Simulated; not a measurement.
## Random alloy of the diamond Si-C (dilute carbon) line, x = 0.0312 (64 atoms): a reference run and its variants

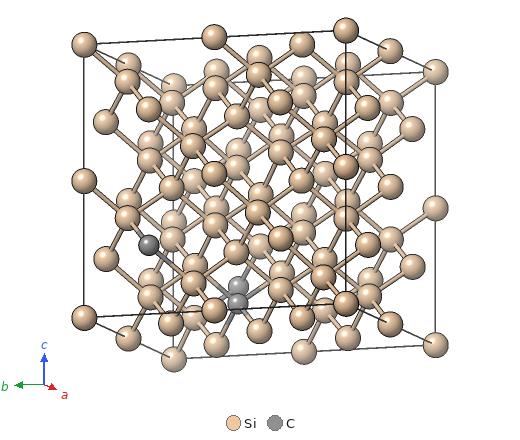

The cell (silicon light orange, carbon grey). Bonds to atoms that aren't drawn are left out. Some periodic images of atoms are drawn too.

The cell holds 64 atoms: 62 Si and 2 C. Cell: a = 10.820 Å, b = 10.820 Å, c = 10.820 Å, α = 90.0°, β = 90.0°, γ = 90.0°. It derives from Si (diamond Si-C (dilute carbon)) and C, repeated 2×2×2. Diamond Si-C (dilute carbon): 64 atoms, 2 of 64 Si sites given to C at random, cell and internal coordinates interpolated linearly between the end members (Vegard's rule); not relaxed, displaced by a Gaussian of 0.02 Å. Lattice constants are starting values near those of PBE.

Geometry: as built.

Reference run: Kohn-Sham DFT, PBE, PAW (set soft_2), plane waves, cutoff 420 eV, Γ point, fixed occupations.

| Quantity | Value |
| --- | --- |
| r.m.s. force component | 0.6207 eV/Å |
| pressure | 1.754 GPa |
| gap (highest filled to lowest empty level) | 0.3643 eV |
| SCF cycles | 8 |
| time | 6.3 s on 4 threads of Intel Xeon 6975P-C (Granite Rapids), shared host |

Q: Estimate how much each variant changes the results, and its time and memory.
- functional HSE06
- functional r2SCAN (500 eV)
- functional LDA
- functional HSE06, support functions
- functional PBE0
- functional PBEsol
- functional B3LYP
- crystal.symmetry.detect = false, scf.initial_density.chi_scale = 0.3, scf.mixing.algorithm = "msr1" and scf.mixing.beta = 0.05

Each row is set against the plane-wave reference (Kohn-Sham DFT, PBE, PAW (set soft_2), plane waves; r.m.s. force component 0.621 eV/Å). Times are for 4 threads of Intel Xeon 6975P-C (Granite Rapids), shared host. The reference's time includes grids, which some other runs skip.

```tsv
run	Δ force, r.m.s. (meV/Å)	share of r.m.s. force (%)	Δ pressure (GPa)	Δ gap (eV)	cycles	time	host memory (GiB)
reference	-	-	-	-	8	6.3 s	1.2
functional HSE06	46.4	7.48	-1.68	0.617	23	70 s	2.6
functional r2SCAN (500 eV)	17.8	2.87	-1.34	0.158	8	14 s	2.9
functional LDA	16.9	2.73	-3.60	-0.0857	8	4.2 s	1.0
functional HSE06, support functions	46.4	7.47	-1.69	0.617	11	4.3 min	6.7
functional PBE0	49.6	7.98	-1.87	1.30	23	71 s	2.6
functional PBEsol	7.50	1.21	-1.89	-0.0985	8	4.3 s	1.2
functional B3LYP	30.8	4.97	0.624	1.25	22	65 s	2.6
crystal.symmetry.detect = false, scf.initial_density.chi_scale = 0.3, scf.mixing.algorithm = "msr1" and scf.mixing.beta = 0.05	0.008	0.0012	-1.0e-4	0	16	6.3 s	1.1
```

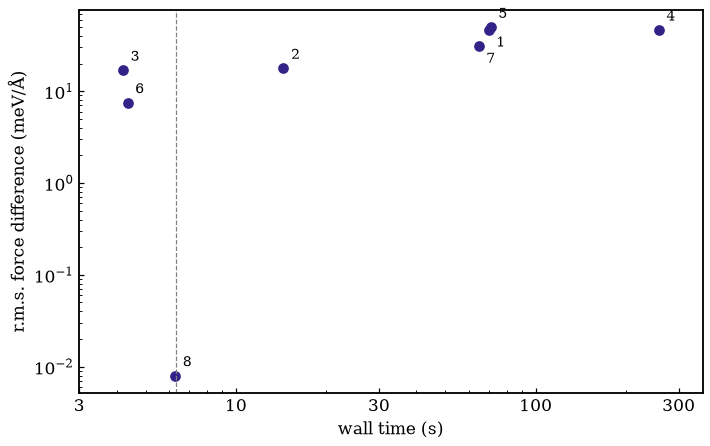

Force difference from the reference against wall time; the dashed line marks the reference's time. Points: 1 functional HSE06; 2 functional r2SCAN (500 eV); 3 functional LDA; 4 functional HSE06, support functions; 5 functional PBE0; 6 functional PBEsol; 7 functional B3LYP; 8 crystal.symmetry.detect = false, scf.initial_density.chi_scale = 0.3, scf.mixing.algorithm = "msr1" and scf.mixing.beta = 0.05.

Among the changes of functional, dispersion, potentials or spin set against this reference that can be judged, functional PBE0 moves the forces most, by 50 meV/Å r.m.s. (8.0 %). Left aside, for changing more than the model or being in doubt: functional HSE06, support functions (46 meV/Å). The setting crystal.symmetry.detect = false, scf.initial_density.chi_scale = 0.3, scf.mixing.algorithm = "msr1" and scf.mixing.beta = 0.05 changes forces by 0.008 meV/Å r.m.s. The gap changes by +0.62 eV with HSE06. 

[Logs are printed without paths, hosts, clocks, repeated set-up lines and the standing remarks that a program may print on its own settings, such as how far it seeks lower states.]

[Hosts, paths, dates, database ids (printed as entryN), source tags and the programs' standing remarks are cut or masked in the printed files.]
